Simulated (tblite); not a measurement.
## P3H3: geometry relaxation

The run: geometry relaxation of P3H3, SMILES [pH]1[pH][pH]1. Method and program: GFN2-xTB geometry optimisation, gas phase (tblite 0.8.0).

It belongs to a series of runs on one base structure; here: tBu replaced by H.

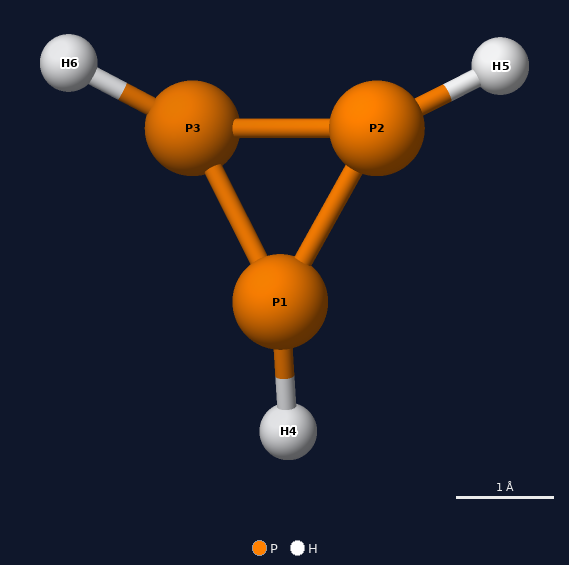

The structure as given in the input (ball-and-stick view, seen at a tilt; atoms are numbered from 1 in the order of the input).

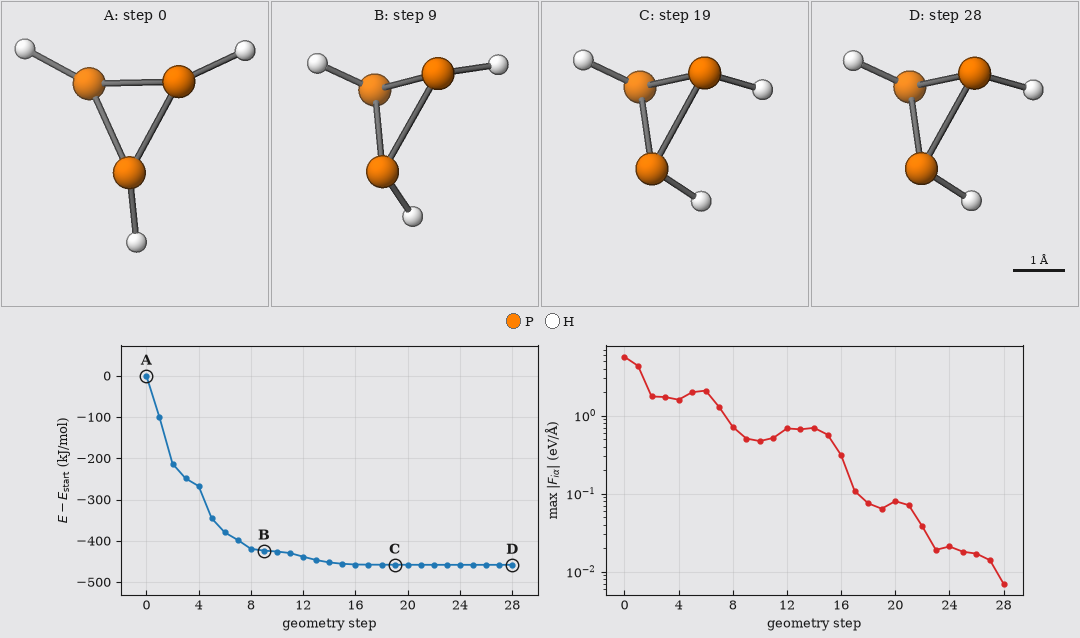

Frames of the relaxation (ball-and-stick view, seen at a tilt) above the curves, on which the letters mark them (steps are counted from 0).

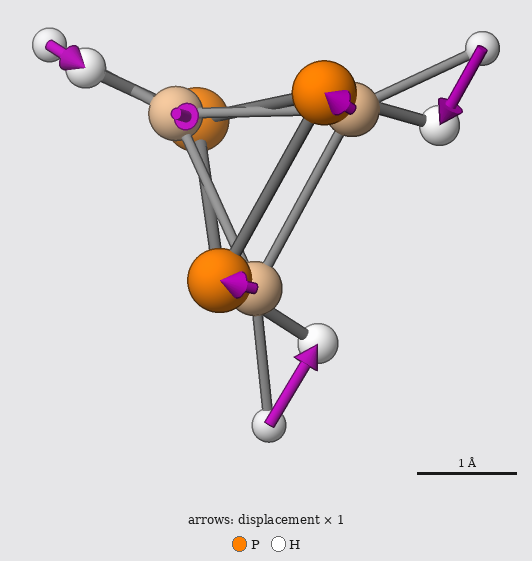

Start (faint) and end (solid) with the displacements as pink arrows, at true length (ball-and-stick view, seen at a tilt). The two geometries are laid on each other by the best rigid fit. After 28 geometry steps the energy has fallen by 458.3 kJ/mol. Largest force component: 5.6 eV/Å at the start, 0.007 eV/Å at the end. H4 moves most after the best rigid fit: 0.97 Å. By element the largest moves are H 0.97 Å, P 0.49 Å. Distances before and after: P1–P2 2.087 → 2.199 Å, P2–P3 2.067 → 2.168 Å, P1–P3 2.084 → 2.168 Å, P1–H4 1.466 → 1.401 Å. Among the angles that change: P2–P3–H6 142.0° → 93.9°, P2–P1–H4 145.1° → 97.3°, P1–P3–H6 140.4° → 93.8°. (Atoms are counted from 1 in the order of the input.)

The input and output of the run follow.

## The input
```
{"job": {"kind": "relax", "xc": "GFN2-xTB", "basis": "xTB"}, "charge": 0, "multiplicity": 1}
P     -0.838700    -0.847100     0.247600
P      1.157300    -0.243600     0.338400
P     -0.300300     1.110500    -0.220800
H     -1.767400    -1.856200    -0.270300
H      2.496600    -0.647700    -0.094800
H     -0.744400     2.486100     0.004500
```

The first line tells a small driver script what to run in tblite; the rest is the geometry in Å.

Run as:
```bash
OMP_NUM_THREADS=1 python <driver script> task.json out
```

## Log
```
step      E/eV     max force
  0    -242.64584    6.586
  1    -243.68762    4.336
  2    -244.85350    2.402
  3    -245.22433    1.903
  4    -245.41772    1.977
  5    -246.22761    2.053
  6    -246.58163    2.490
  7    -246.77232    1.546
  8    -246.99417    0.720
  9    -247.03901    0.581
 10    -247.06168    0.551
 11    -247.10043    0.532
 12    -247.19154    0.715
 13    -247.27572    0.767
 14    -247.33564    0.703
 15    -247.36920    0.610
 16    -247.38759    0.339
 17    -247.39184    0.157
 18    -247.39296    0.083
 19    -247.39358    0.095
 20    -247.39451    0.107
 21    -247.39527    0.078
 22    -247.39560    0.039
 23    -247.39570    0.023
 24    -247.39575    0.022
 25    -247.39578    0.020
 26    -247.39582    0.019
 27    -247.39586    0.018
 28    -247.39588    0.010
```

## Trajectory as extended XYZ (Å, eV, eV/Å), 29 frames, from step=0 to step=28
```
6
Properties=species:S:1:pos:R:3:forces:R:3 step=0 energy=-242.64584
P    -0.8387   -0.8471    0.2476   -2.1150  -2.4910   3.0970
P     1.1573   -0.2436    0.3384    3.1010  -1.4020   3.4270
P    -0.3003    1.1105   -0.2208   -0.9970   3.2480  -5.6420
H    -1.7674   -1.8562   -0.2703    0.5920   1.0590  -1.2760
H     2.4966   -0.6477   -0.0948   -0.8580   0.6620  -1.3440
H    -0.7444    2.4861    0.0045    0.2770  -1.0760   1.7390
6
Properties=species:S:1:pos:R:3:forces:R:3 step=1 energy=-243.68762
P    -0.8689   -0.8827    0.2919   -0.3710  -0.1710   2.5690
P     1.2016   -0.2636    0.3873    0.2350  -0.2120   2.5940
P    -0.3146    1.1569   -0.3014    0.1400  -0.2210  -4.3280
H    -1.7589   -1.8410   -0.2885    0.4130   0.6990  -1.2870
H     2.4843   -0.6383   -0.1140   -0.5070   0.4370  -1.3320
H    -0.7404    2.4707    0.0294    0.0900  -0.5320   1.7830
6
Properties=species:S:1:pos:R:3:forces:R:3 step=2 energy=-244.85350
P    -0.8986   -0.9096    0.3968    0.2880   1.2650   1.2430
P     1.2358   -0.2822    0.4959   -1.0680   0.7580   1.0930
P    -0.3190    1.1785   -0.4818    0.5630  -1.7540  -1.5420
H    -1.7412   -1.8106   -0.3387    0.6550   0.5300  -0.8860
H     2.4615   -0.6192   -0.1661   -0.6890   0.1660  -0.9290
H    -0.7353    2.4452    0.0986    0.2500  -0.9650   1.0210
6
Properties=species:S:1:pos:R:3:forces:R:3 step=3 energy=-245.22433
P    -0.9151   -0.9054    0.4772    0.2810   1.4970   0.0660
P     1.2424   -0.2799    0.5762   -1.1000   1.0140  -0.0900
P    -0.3142    1.1667   -0.6086    0.4770  -1.7250   0.6480
H    -1.7170   -1.7823   -0.3824    0.9430   0.5940  -0.3440
H     2.4331   -0.6053   -0.2118   -1.0360   0.0590  -0.4060
H    -0.7261    2.4082    0.1542    0.4340  -1.4390   0.1270
6
Properties=species:S:1:pos:R:3:forces:R:3 step=4 energy=-245.41772
P    -0.9188   -0.8850    0.5008    0.1670   1.3810  -0.2470
P     1.2326   -0.2653    0.5979   -0.9240   1.0130  -0.3700
P    -0.3076    1.1430   -0.6346    0.4280  -1.5930   1.0900
H    -1.6946   -1.7641   -0.3996    1.0160   0.6430  -0.1560
H     2.4077   -0.6001   -0.2306   -1.1460   0.0510  -0.2340
H    -0.7162    2.3735    0.1709    0.4590  -1.4950  -0.0820
6
Properties=species:S:1:pos:R:3:forces:R:3 step=5 energy=-246.22761
P    -0.9324   -0.7672    0.5776   -0.5420   0.3560  -1.1670
P     1.1725   -0.1780    0.6645    0.2200   0.7310  -1.1250
P    -0.2712    1.0082   -0.6915    0.1320  -0.4900   1.9890
H    -1.5739   -1.6722   -0.4670    1.1190   0.7800   0.5830
H     2.2702   -0.5785   -0.3071   -1.4000   0.0480   0.4290
H    -0.6621    2.1897    0.2281    0.4720  -1.4260  -0.7090
6
Properties=species:S:1:pos:R:3:forces:R:3 step=6 energy=-246.58163
P    -0.9486   -0.6467    0.6120   -1.6890  -1.6410  -0.8100
P     1.1130   -0.0806    0.6893    2.0840  -0.1290  -0.6970
P    -0.2332    0.8689   -0.6820   -0.3820   1.9540   0.5670
H    -1.4463   -1.5790   -0.5110    0.9600   0.7140   1.0590
H     2.1233   -0.5610   -0.3619   -1.3280   0.0240   0.8590
H    -0.6051    2.0003    0.2583    0.3550  -0.9210  -0.9780
6
Properties=species:S:1:pos:R:3:forces:R:3 step=7 energy=-246.77232
P    -0.9607   -0.6722    0.5929   -1.0220  -1.0000  -0.5890
P     1.1350   -0.0889    0.6715    1.2610  -0.0430  -0.4780
P    -0.2386    0.8973   -0.6655   -0.2650   1.2780   0.4550
H    -1.4506   -1.5833   -0.4915    0.9000   0.5960   0.7220
H     2.1261   -0.5641   -0.3434   -1.1840  -0.0160   0.5570
H    -0.6081    2.0133    0.2407    0.3110  -0.8150  -0.6680
6
Properties=species:S:1:pos:R:3:forces:R:3 step=8 energy=-246.99417
P    -1.0060   -0.6870    0.5673    0.2440   0.1930   0.5040
P     1.1702   -0.0647    0.6465   -0.2110   0.0160   0.5480
P    -0.2363    0.9139   -0.6349   -0.0500   0.0680  -0.7150
H    -1.3854   -1.5400   -0.4622    0.4780  -0.2080  -0.3540
H     2.0444   -0.5634   -0.3242   -0.4030  -0.3650  -0.3240
H    -0.5839    1.9432    0.2122   -0.0580   0.2950   0.3400
6
Properties=species:S:1:pos:R:3:forces:R:3 step=9 energy=-247.03901
P    -1.0126   -0.6734    0.5881    0.2800   0.0750  -0.0090
P     1.1674   -0.0524    0.6670   -0.2020  -0.0350   0.0690
P    -0.2325    0.9007   -0.6604   -0.0970   0.2090  -0.0330
H    -1.3571   -1.5244   -0.4762    0.5070  -0.1290  -0.0210
H     2.0130   -0.5632   -0.3399   -0.4610  -0.3510  -0.0490
H    -0.5751    1.9147    0.2261   -0.0260   0.2310   0.0430
6
Properties=species:S:1:pos:R:3:forces:R:3 step=10 energy=-247.06168
P    -1.0171   -0.6625    0.5974    0.3290   0.0430  -0.1470
P     1.1645   -0.0403    0.6772   -0.2320  -0.0790  -0.0730
P    -0.2307    0.8946   -0.6709   -0.0990   0.2180   0.1120
H    -1.3212   -1.5100   -0.4821    0.4700  -0.1790   0.0600
H     1.9737   -0.5686   -0.3489   -0.3950  -0.3830   0.0260
H    -0.5660    1.8889    0.2322   -0.0730   0.3790   0.0210
6
Properties=species:S:1:pos:R:3:forces:R:3 step=11 energy=-247.10043
P    -1.0143   -0.6501    0.6047    0.3000  -0.0010  -0.2620
P     1.1565   -0.0286    0.6878   -0.2170  -0.1000  -0.2340
P    -0.2319    0.8964   -0.6817   -0.0740   0.2160   0.2530
H    -1.2639   -1.4990   -0.4872    0.4220  -0.2250   0.1330
H     1.9145   -0.5872   -0.3584   -0.3050  -0.4050   0.1010
H    -0.5577    1.8705    0.2395   -0.1260   0.5170   0.0090
6
Properties=species:S:1:pos:R:3:forces:R:3 step=12 energy=-247.19154
P    -0.9931   -0.6283    0.6107    0.0120  -0.1200  -0.4220
P     1.1324   -0.0114    0.7036    0.0060  -0.0950  -0.5530
P    -0.2410    0.9203   -0.6978    0.0090   0.1520   0.4490
H    -1.1209   -1.4911   -0.4921    0.3110  -0.2510   0.2490
H     1.7731   -0.6504   -0.3736   -0.1260  -0.3700   0.2550
H    -0.5473    1.8629    0.2539   -0.2120   0.6830   0.0220
6
Properties=species:S:1:pos:R:3:forces:R:3 step=13 energy=-247.27572
P    -0.9638   -0.6196    0.6014   -0.5040  -0.1450  -0.3810
P     1.1105   -0.0069    0.7036    0.3780   0.0540  -0.6650
P    -0.2555    0.9646   -0.7004    0.1250  -0.0750   0.4590
H    -0.9825   -1.5040   -0.4866    0.1920  -0.2210   0.2050
H     1.6432   -0.7288   -0.3765    0.0530  -0.2640   0.2720
H    -0.5489    1.8968    0.2633   -0.2430   0.6510   0.1090
6
Properties=species:S:1:pos:R:3:forces:R:3 step=14 energy=-247.33564
P    -0.9510   -0.6283    0.5818   -0.6950   0.0950  -0.0450
P     1.1084   -0.0140    0.6853    0.3660   0.3120  -0.3300
P    -0.2654    1.0010   -0.6866    0.1890  -0.2930   0.2770
H    -0.9215   -1.5293   -0.4741    0.1490  -0.2580  -0.0720
H     1.5940   -0.7795   -0.3654    0.1840  -0.2870  -0.0220
H    -0.5614    1.9520    0.2637   -0.1930   0.4300   0.1920
6
Properties=species:S:1:pos:R:3:forces:R:3 step=15 energy=-247.36920
P    -0.9554   -0.6322    0.5687   -0.5690   0.1700   0.1410
P     1.1136   -0.0137    0.6677    0.2210   0.3400  -0.0200
P    -0.2676    1.0158   -0.6704    0.1250  -0.1920   0.0920
H    -0.8948   -1.5515   -0.4680    0.1210  -0.1990  -0.1610
H     1.5808   -0.8111   -0.3585    0.2100  -0.2790  -0.1910
H    -0.5735    1.9947    0.2653   -0.1070   0.1610   0.1400
6
Properties=species:S:1:pos:R:3:forces:R:3 step=16 energy=-247.38759
P    -0.9682   -0.6293    0.5625   -0.3110   0.0830   0.1050
P     1.1191   -0.0051    0.6559    0.1130   0.1360   0.0640
P    -0.2669    1.0225   -0.6578    0.0110   0.0020  -0.0410
H    -0.8651   -1.5685   -0.4670    0.0570  -0.0300  -0.0530
H     1.5665   -0.8410   -0.3586    0.1610  -0.1350  -0.1260
H    -0.5823    2.0235    0.2697   -0.0310  -0.0560   0.0500
6
Properties=species:S:1:pos:R:3:forces:R:3 step=17 energy=-247.39184
P    -0.9799   -0.6279    0.5637   -0.0770   0.0910   0.0450
P     1.1246   -0.0009    0.6541   -0.0310   0.0200   0.0490
P    -0.2648    1.0189   -0.6554   -0.0360   0.0470  -0.0400
H    -0.8704   -1.5699   -0.4679    0.0480   0.0130  -0.0010
H     1.5777   -0.8415   -0.3604    0.1080  -0.0870  -0.0730
H    -0.5841    2.0234    0.2707   -0.0120  -0.0830   0.0210
6
Properties=species:S:1:pos:R:3:forces:R:3 step=18 energy=-247.39296
P    -0.9843   -0.6248    0.5655   -0.0100   0.0510  -0.0200
P     1.1249    0.0015    0.6552   -0.0400  -0.0510  -0.0240
P    -0.2646    1.0175   -0.6564   -0.0410   0.0520  -0.0250
H    -0.8682   -1.5683   -0.4686    0.0310   0.0420   0.0510
H     1.5792   -0.8428   -0.3629    0.0750  -0.0350   0.0020
H    -0.5838    2.0189    0.2719   -0.0150  -0.0590   0.0160
6
Properties=species:S:1:pos:R:3:forces:R:3 step=19 energy=-247.39358
P    -0.9870   -0.6229    0.5663    0.0200   0.0410  -0.0370
P     1.1247    0.0012    0.6555   -0.0480  -0.0640  -0.0510
P    -0.2649    1.0167   -0.6575   -0.0310   0.0360  -0.0200
H    -0.8713   -1.5663   -0.4682    0.0290   0.0390   0.0570
H     1.5855   -0.8415   -0.3638    0.0500  -0.0210   0.0270
H    -0.5839    2.0147    0.2724   -0.0190  -0.0310   0.0240
6
Properties=species:S:1:pos:R:3:forces:R:3 step=20 energy=-247.39451
P    -0.9901   -0.6187    0.5662    0.0320   0.0140  -0.0490
P     1.1229   -0.0004    0.6543   -0.0310  -0.0640  -0.0800
P    -0.2666    1.0179   -0.6593   -0.0070   0.0070  -0.0220
H    -0.8707   -1.5638   -0.4660    0.0180   0.0340   0.0570
H     1.5925   -0.8433   -0.3647    0.0110   0.0060   0.0570
H    -0.5850    2.0103    0.2742   -0.0220   0.0030   0.0370
6
Properties=species:S:1:pos:R:3:forces:R:3 step=21 energy=-247.39527
P    -0.9921   -0.6147    0.5648    0.0240  -0.0030  -0.0370
P     1.1206   -0.0032    0.6514   -0.0080  -0.0320  -0.0710
P    -0.2687    1.0207   -0.6611    0.0150  -0.0150  -0.0240
H    -0.8676   -1.5620   -0.4627    0.0040   0.0170   0.0350
H     1.5978   -0.8471   -0.3644   -0.0180   0.0170   0.0550
H    -0.5870    2.0084    0.2766   -0.0170   0.0160   0.0410
6
Properties=species:S:1:pos:R:3:forces:R:3 step=22 energy=-247.39560
P    -0.9924   -0.6127    0.5632    0.0070  -0.0060  -0.0170
P     1.1192   -0.0050    0.6486    0.0070   0.0030  -0.0380
P    -0.2698    1.0231   -0.6623    0.0200  -0.0150  -0.0210
H    -0.8630   -1.5615   -0.4602   -0.0060   0.0020   0.0130
H     1.5977   -0.8508   -0.3633   -0.0200   0.0110   0.0320
H    -0.5885    2.0089    0.2787   -0.0090   0.0050   0.0310
6
Properties=species:S:1:pos:R:3:forces:R:3 step=23 energy=-247.39570
P    -0.9923   -0.6122    0.5623    0.0010  -0.0010  -0.0060
P     1.1188   -0.0051    0.6472    0.0090   0.0180  -0.0120
P    -0.2698    1.0238   -0.6629    0.0130  -0.0030  -0.0150
H    -0.8603   -1.5614   -0.4593   -0.0090  -0.0060   0.0010
H     1.5957   -0.8524   -0.3624   -0.0110  -0.0010   0.0120
H    -0.5890    2.0093    0.2798   -0.0030  -0.0070   0.0190
6
Properties=species:S:1:pos:R:3:forces:R:3 step=24 energy=-247.39575
P    -0.9922   -0.6120    0.5620    0.0020   0.0030  -0.0030
P     1.1189   -0.0046    0.6466    0.0060   0.0210   0.0020
P    -0.2695    1.0239   -0.6633    0.0060   0.0070  -0.0080
H    -0.8591   -1.5613   -0.4591   -0.0110  -0.0110  -0.0030
H     1.5939   -0.8529   -0.3620   -0.0030  -0.0070   0.0030
H    -0.5890    2.0089    0.2805    0.0000  -0.0130   0.0100
6
Properties=species:S:1:pos:R:3:forces:R:3 step=25 energy=-247.39578
P    -0.9922   -0.6118    0.5617    0.0050   0.0060  -0.0020
P     1.1191   -0.0037    0.6461    0.0030   0.0180   0.0080
P    -0.2690    1.0238   -0.6639   -0.0020   0.0140  -0.0020
H    -0.8586   -1.5611   -0.4589   -0.0100  -0.0130  -0.0040
H     1.5927   -0.8531   -0.3616    0.0020  -0.0110  -0.0020
H    -0.5889    2.0079    0.2813    0.0010  -0.0140   0.0020
6
Properties=species:S:1:pos:R:3:forces:R:3 step=26 energy=-247.39582
P    -0.9922   -0.6113    0.5614    0.0090   0.0080  -0.0030
P     1.1194   -0.0026    0.6457    0.0000   0.0100   0.0090
P    -0.2686    1.0240   -0.6647   -0.0080   0.0170   0.0030
H    -0.8588   -1.5612   -0.4588   -0.0090  -0.0140  -0.0040
H     1.5921   -0.8534   -0.3611    0.0050  -0.0110  -0.0030
H    -0.5889    2.0065    0.2822    0.0020  -0.0110  -0.0030
6
Properties=species:S:1:pos:R:3:forces:R:3 step=27 energy=-247.39586
P    -0.9919   -0.6106    0.5608    0.0100   0.0080  -0.0040
P     1.1197   -0.0013    0.6453   -0.0010   0.0010   0.0060
P    -0.2683    1.0245   -0.6655   -0.0100   0.0140   0.0060
H    -0.8597   -1.5617   -0.4586   -0.0050  -0.0110  -0.0020
H     1.5923   -0.8538   -0.3605    0.0050  -0.0070  -0.0010
H    -0.5890    2.0050    0.2833    0.0010  -0.0050  -0.0050
6
Properties=species:S:1:pos:R:3:forces:R:3 step=28 energy=-247.39588
P    -0.9915   -0.6101    0.5602    0.0070   0.0050  -0.0030
P     1.1200   -0.0005    0.6449    0.0000  -0.0040   0.0020
P    -0.2683    1.0254   -0.6660   -0.0070   0.0060   0.0040
H    -0.8610   -1.5626   -0.4585   -0.0020  -0.0050  -0.0010
H     1.5931   -0.8543   -0.3599    0.0020  -0.0020   0.0010
H    -0.5892    2.0042    0.2840    0.0000   0.0000  -0.0030
```

## Summary

- outcome: converged
- total energy: −247.3959 eV
- hardware: 1 CPU thread, shared host
- peak memory: 0.18 GiB

Cost: the GFN2-xTB geometry optimisation behind this (6 atoms in its input) took 0.1 s of wall time on one thread of Arm Neoverse V1. The machine was shared, so the time is rough.
